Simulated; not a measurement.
The calculation's input:

```
crystal:
  periodic: [false, false, false]
  atoms:
    - symbol: C
      position_ang: [-0.239934, 1.068300, -1.380866]
    - symbol: C
      position_ang: [-0.025503, 0.529623, -0.304388]
    - symbol: Al
      position_ang: [0.332813, -0.146007, 1.462613]
    - symbol: O
      position_ang: [0.342455, -1.827544, 1.748499]
    - symbol: H
      position_ang: [0.177415, -2.492614, 1.074676]
    - symbol: H
      position_ang: [-0.429946, 1.533213, -2.332976]
basis:
  gaussian:
    orbitals: def2-TZVPD
total_charge: 0
magnetization:
  spin_polarized: true
  initial_magnetization: 1
hamiltonian:
  xc: {name: PBE0}
output:
  forces: true
  orbitals: {seedname: orbitals}
```

Launched as:

```sh
dft run input.yaml --threads 1 --pin off --max-ram 2610MiB --events-out events.jsonl --progress --plain --runs-dir runs
```

Geometry: PBE0-D3(BJ)/def2-SVP.

Method: isolated molecule in a Gaussian basis; Kohn-Sham density functional theory, functional PBE0.

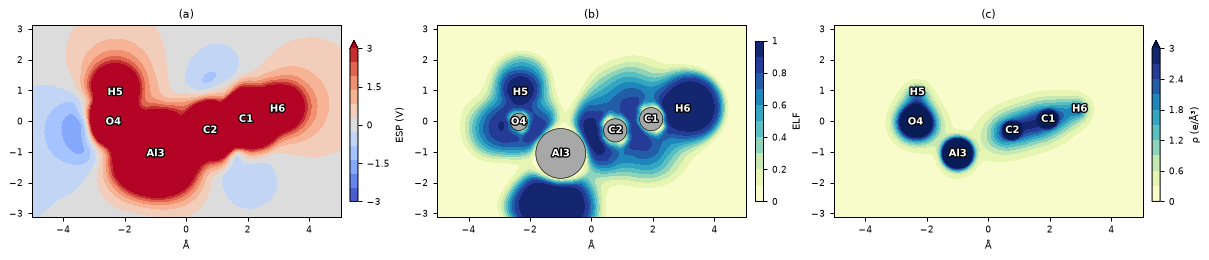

C$_{2}$H$_{2}$AlO (doublet). (a) electrostatic potential; (b) ELF; (c) total electron density on the molecular plane. Grey discs cover the atomic cores in the ELF map.

### Read the bonding off the picture.

The section cuts through C, Al, O and H sites. C–C (1.22 Å): ρ is about 2.8 e/Å³ halfway; the ELF peaks at about 0.85 between the atoms; a short, multiple covalent bond. Al–O (1.71 Å): ρ is about 0.87 e/Å³ halfway; the ELF peaks at about 0.90 in the valence shell of O, 0.7 Å from its nucleus, and is about 0.40 at the midpoint. C–Al (1.93 Å): the density is about 0.7 e/Å³ at the midpoint; the ELF peaks at about 0.95 between the atoms: a shared but strongly polarised pair. O–H (0.96 Å): ρ is about 3.7 e/Å³ halfway; the ELF climbs to about 1 towards the hydrogen, as it does in any bond to H; a covalent bond by its length. C–H (1.08 Å): ρ is about 2.1 e/Å³ halfway; the ELF climbs to about 1 towards the hydrogen; a covalent bond by its length. The ELF also peaks beside O4, away from the bonds: non-bonding electrons, paired or unpaired. Outside the dense part of the molecule the potential is most negative (−1.8 V) near O4.

Cost: the run behind this (6 atoms in its input) took 26 s of wall time on one thread of Intel Xeon at 2.5 GHz (Skylake/Cascade Lake). The host was shared, so the time is rough. The program was a development build.
